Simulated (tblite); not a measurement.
## Molecular dynamics of C3H8AlF3O

- system: C3H8AlF3O, SMILES C[O+]([AlH3-])CC(F)(F)F
- method: GFN2-xTB Langevin dynamics, gas phase (tblite 0.8.0)

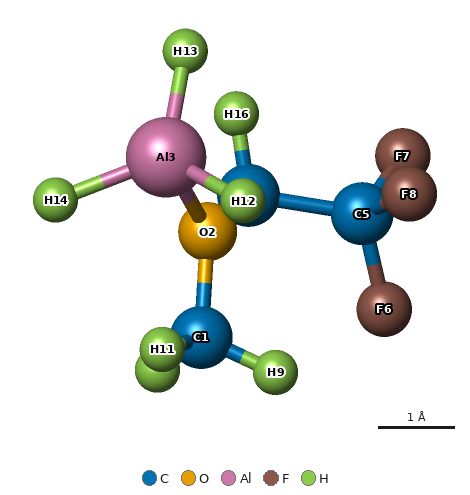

The input geometry (ball-and-stick view, seen at a tilt; atoms are numbered from 1 in the order of the input). Sticks mark near contacts.

Input file
```
{"job": {"kind": "md", "xc": "GFN2-xTB", "basis": "xTB", "temperature": 300, "steps": 2000, "every": 50}, "charge": 0, "multiplicity": 1}
C      0.343955     1.508004     0.246533
O      0.479077     0.142936    -0.108480
Al     1.942245    -0.752508     0.714037
C     -0.505006    -0.390043    -0.941775
C     -1.851228    -0.562966    -0.228309
F     -2.518542     0.597789    -0.107631
F     -2.648364    -1.386033    -0.916621
F     -1.709742    -1.058970     0.996519
H     -0.535866     1.681381     0.868197
H      0.304025     2.135237    -0.647398
H      1.242119     1.740995     0.820694
H      1.538249    -0.544345     2.216231
H      1.658964    -2.131955     0.000245
H      3.063725     0.190662     0.135600
H     -0.662712     0.225828    -1.836565
H     -0.148496    -1.387068    -1.222686
```

The first line tells a small driver script what to run in tblite; the rest is the geometry in Å.

Run on 1 CPU thread, shared host.

Command:
```bash
OMP_NUM_THREADS=1 python <driver script> task.json out
```

Output
```
t/fs     T/K      E/eV
    0.0   244.0   -812.78425
   25.0   164.6   -812.51091
   50.0   199.8   -812.46092
   75.0   185.5   -812.34521
  100.0   253.6   -812.41266
  125.0   230.2   -812.27868
  150.0   274.6   -812.28604
  175.0   292.2   -812.25833
  200.0   220.1   -811.87558
  225.0   332.5   -812.15750
  250.0   333.1   -812.23522
  275.0   394.0   -812.27862
  300.0   238.4   -811.78357
  325.0   388.7   -812.08838
  350.0   427.4   -812.17037
  375.0   392.7   -811.90482
  400.0   392.5   -812.22491
  425.0   375.0   -812.34039
  450.0   256.0   -812.13866
  475.0   311.3   -812.19883
  500.0   302.9   -812.26036
  525.0   326.2   -812.20872
  550.0   227.8   -812.14965
  575.0   289.8   -812.26242
  600.0   238.3   -812.21233
  625.0   303.3   -812.28995
  650.0   282.5   -812.30795
  675.0   253.8   -812.38635
  700.0   236.3   -812.23943
  725.0   267.3   -812.27079
  750.0   225.8   -812.28452
  775.0   256.3   -812.18230
  800.0   344.0   -812.23228
  825.0   287.3   -812.15773
  850.0   197.6   -812.21130
  875.0   136.1   -812.11362
  900.0   281.3   -812.44004
  925.0   284.0   -812.29200
  950.0   271.0   -812.34451
  975.0   229.9   -812.39495
 1000.0   266.2   -812.41073
```

Trajectory as extended XYZ (Å, eV, eV/Å), 6 of the 41 frames kept, from step=0 to step=40
```
16
Properties=species:S:1:pos:R:3:forces:R:3 step=0 time_fs=0.0 energy=-812.78425 temperature=244.0
C     0.3440    1.5080    0.2465    0.0021  -0.0038  -0.0029
O     0.4791    0.1429   -0.1085    0.0007  -0.0028   0.0040
Al    1.9422   -0.7525    0.7140   -0.0088   0.0000  -0.0004
C    -0.5050   -0.3900   -0.9418    0.0035   0.0038   0.0020
C    -1.8512   -0.5630   -0.2283   -0.0033   0.0038  -0.0010
F    -2.5185    0.5978   -0.1076   -0.0017   0.0004  -0.0040
F    -2.6484   -1.3860   -0.9166   -0.0024  -0.0064  -0.0035
F    -1.7097   -1.0590    0.9965    0.0057   0.0004   0.0044
H    -0.5359    1.6814    0.8682    0.0045  -0.0011  -0.0054
H     0.3040    2.1352   -0.6474   -0.0017   0.0003   0.0045
H     1.2421    1.7410    0.8207   -0.0022  -0.0018  -0.0004
H     1.5382   -0.5443    2.2162    0.0016  -0.0013   0.0042
H     1.6590   -2.1320    0.0002    0.0016   0.0040  -0.0015
H     3.0637    0.1907    0.1356    0.0039   0.0003  -0.0027
H    -0.6627    0.2258   -1.8366   -0.0033   0.0086  -0.0031
H    -0.1485   -1.3871   -1.2227   -0.0002  -0.0045   0.0059
16
Properties=species:S:1:pos:R:3:forces:R:3 step=8 time_fs=200.0 energy=-811.87558 temperature=220.1
C     0.0597    1.2861   -0.1251    1.3582   0.8568   0.7281
O     0.1000   -0.1183    0.1211    0.3060   0.8577  -0.7818
Al    1.5601   -0.6343    1.2329   -0.0218  -0.7411  -0.2839
C    -0.7183   -0.8428   -0.7891    1.2774   0.2184   1.2449
C    -2.0983   -0.6096   -0.2120   -1.3528  -2.9631  -1.7683
F    -2.4745    0.6190    0.0879   -0.2033  -0.8831  -0.2060
F    -3.0182   -1.2202   -1.1441    0.6663   1.5075   1.0571
F    -2.1987   -1.4607    0.8190   -0.3559   0.9837   0.4592
H    -0.6274    1.8270    0.5377    0.3393  -0.2169   0.1912
H    -0.2504    1.5311   -1.1277    0.0708  -0.1401  -0.5064
H     1.1302    1.6777    0.0201   -1.3064  -0.4623  -0.0283
H     1.2448   -0.2712    2.7488    0.1321   0.4030  -0.4246
H     1.2577   -2.1667    0.9635    0.0149   0.0000  -0.0280
H     2.5786   -0.0171    0.1310    0.0255   0.1169   0.5548
H    -0.5138   -0.5411   -1.8252   -0.3888  -0.0851   0.2181
H    -0.3880   -1.8961   -0.5850   -0.5615   0.5478  -0.4262
16
Properties=species:S:1:pos:R:3:forces:R:3 step=16 time_fs=400.0 energy=-812.22491 temperature=392.5
C    -0.4687    1.4027    0.2978    1.5974  -0.2374   2.9856
O    -0.2817   -0.0091    0.4699   -0.5314   0.5361  -0.9363
Al    1.2018   -0.8595    1.2290    0.3973  -0.2943  -0.9166
C    -1.0848   -0.7975   -0.3601    0.4344  -0.1992   0.4311
C    -2.5346   -0.8461    0.1087   -0.7303  -0.7626   1.3139
F    -3.1007    0.3805    0.1964    0.0005  -0.8390  -0.3921
F    -3.2581   -1.6600   -0.6646   -0.0649   0.6189  -0.4536
F    -2.7354   -1.4183    1.3589    0.7872   0.8632  -0.9507
H    -1.3811    1.6260    0.8931    0.7373   0.6661  -0.5720
H    -0.4656    1.7325   -0.7100   -0.2123   0.0557  -0.7997
H     0.5192    1.7800    0.8116   -1.8881  -0.1539  -0.7137
H     1.4382    0.2015    2.2450    0.0752   0.5726   0.9495
H     0.6725   -2.3084    1.4643   -0.1513  -0.0747   0.1493
H     2.0593   -0.6452   -0.0812    0.1367  -0.2024  -0.0931
H    -1.0198   -0.4892   -1.4206   -0.2083  -0.1061   0.3616
H    -0.6034   -1.7669   -0.1981   -0.3795  -0.4428  -0.3633
16
Properties=species:S:1:pos:R:3:forces:R:3 step=24 time_fs=600.0 energy=-812.21233 temperature=238.3
C    -0.4933    1.5517    0.4837    0.8065  -0.9446  -1.6046
O    -0.1787    0.1167    0.4037   -0.8976   0.6115   0.2761
Al    1.0296   -0.8357    1.6322   -0.3644  -1.3016  -0.5838
C    -1.0377   -0.6311   -0.4541    1.4184  -0.0672  -0.4528
C    -2.4750   -0.8051    0.0014   -0.4995  -0.7576  -0.4491
F    -3.4154   -0.0416   -0.5761    0.4389   1.0249   0.3578
F    -2.9746   -2.0224   -0.2932    0.6469  -0.4900  -0.0251
F    -2.4978   -0.7158    1.3090   -0.5276   0.5256   0.8080
H    -0.0041    1.9944    1.3229    0.5314  -0.0750   0.4716
H    -1.5285    1.6715    0.5889   -1.5892   0.1342   0.2848
H    -0.1988    2.0820   -0.4536    0.0944  -0.5198   0.4983
H     1.4978    0.5538    2.0458    0.4599   0.3461   0.3121
H     0.2273   -1.8352    2.5831   -0.0169   0.5002  -0.0693
H     1.6984   -1.8328    0.4952   -0.1252   0.6680   0.1978
H    -0.9158   -0.2141   -1.4611   -0.4611  -0.0967  -0.0963
H    -0.6285   -1.6652   -0.4547    0.0851   0.4420   0.0745
16
Properties=species:S:1:pos:R:3:forces:R:3 step=32 time_fs=800.0 energy=-812.23228 temperature=344.0
C    -0.0931    1.4100    0.8970    0.1388  -0.3414   0.4222
O     0.0562    0.0241    0.8180   -1.4134  -1.4784   0.1011
Al    1.0435   -0.6906    2.2535   -0.1347  -0.5935   0.1332
C    -0.8757   -0.6406   -0.0346    0.7866   1.5147   0.0503
C    -2.3217   -0.8368    0.4612    0.8169   1.0102  -1.8152
F    -3.0465    0.0664   -0.2848   -0.4694  -0.3034   0.1685
F    -2.7339   -2.0329    0.0803   -0.4826  -0.2295   0.6708
F    -2.5509   -0.4934    1.6839   -0.2416  -0.5242   1.2190
H     0.5078    1.6351    1.7568    0.2760   0.5994   0.6273
H    -1.1121    1.7363    1.0499   -0.2235   0.0931  -0.0786
H     0.3831    1.7869    0.0296    0.1436   1.0176  -0.9751
H     2.3047    0.1413    1.9575    0.3090   0.2479  -0.0304
H     0.1817   -0.4576    3.5143   -0.1117   0.3581   0.1717
H     0.8890   -2.1456    1.7300    0.1198  -0.2510  -0.2320
H    -1.0336    0.0226   -0.8992    0.4044  -0.2842  -0.3287
H    -0.3965   -1.5519   -0.3145    0.0820  -0.8353  -0.1042
16
Properties=species:S:1:pos:R:3:forces:R:3 step=40 time_fs=1000.0 energy=-812.41073 temperature=266.2
C    -0.0890    1.9882    0.9235    0.3818   1.3148  -0.2965
O     0.0201    0.6234    1.0330    0.5845  -1.5211  -0.1308
Al    1.0231   -0.4706    2.3724   -0.2648   0.1870  -0.3261
C    -0.5265   -0.1332   -0.0169   -0.4328  -1.3845   2.1885
C    -2.0018   -0.4091    0.4169   -1.0307   0.2769  -0.9944
F    -2.9642    0.2769   -0.3213    1.1235  -0.3305   0.2377
F    -2.3746   -1.6826    0.3078    0.3235   0.0465   0.0407
F    -2.2257   -0.0117    1.6578    0.1640  -0.1490   0.1892
H     0.6112    2.3753    1.6837   -0.4432   0.1297  -0.3028
H    -1.1029    2.3676    1.0661   -0.0817  -0.0647   0.2596
H     0.2303    2.2870   -0.0848    0.1606   0.2493   0.1614
H     2.1983   -0.7808    1.3844    0.1422   0.0798  -0.0580
H     1.0343    0.8106    3.3117    0.0588  -0.2773   0.0663
H     0.1662   -1.7856    2.5988   -0.0852   0.3102   0.0621
H    -0.4344    0.2983   -0.9735   -0.0643   0.7259  -1.0949
H     0.0455   -1.0965    0.0058   -0.5360   0.4070  -0.0020
```

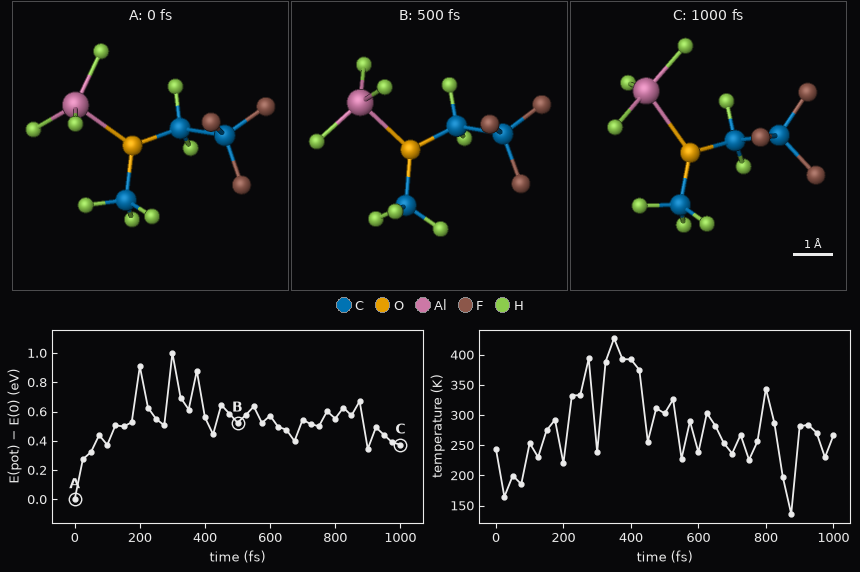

Frames of the molecular dynamics (ball-and-stick, seen on its broad side) above the curves, on which the letters mark them. The trajectory kept here has 41 frames over 1000 fs. The temperature starts at 244 K, ranges from 136 to 427 K and averages 262 K over the second half. The potential energy ends 0.374 eV above its first value. After an unweighted best fit of the last frame on the first, the root-mean-square displacement is 1.58 Å, and H14 has moved furthest (3.44 Å).

Results in brief

```tsv
quantity	value
outcome	finished
mean temperature over the second half	262 K
trajectory	41 frames kept, 1000 fs
wall time	39 s
peak memory	0.18 GiB
```

Hardware: one thread of Intel Xeon at 2.5 GHz. The machine was shared with other jobs.
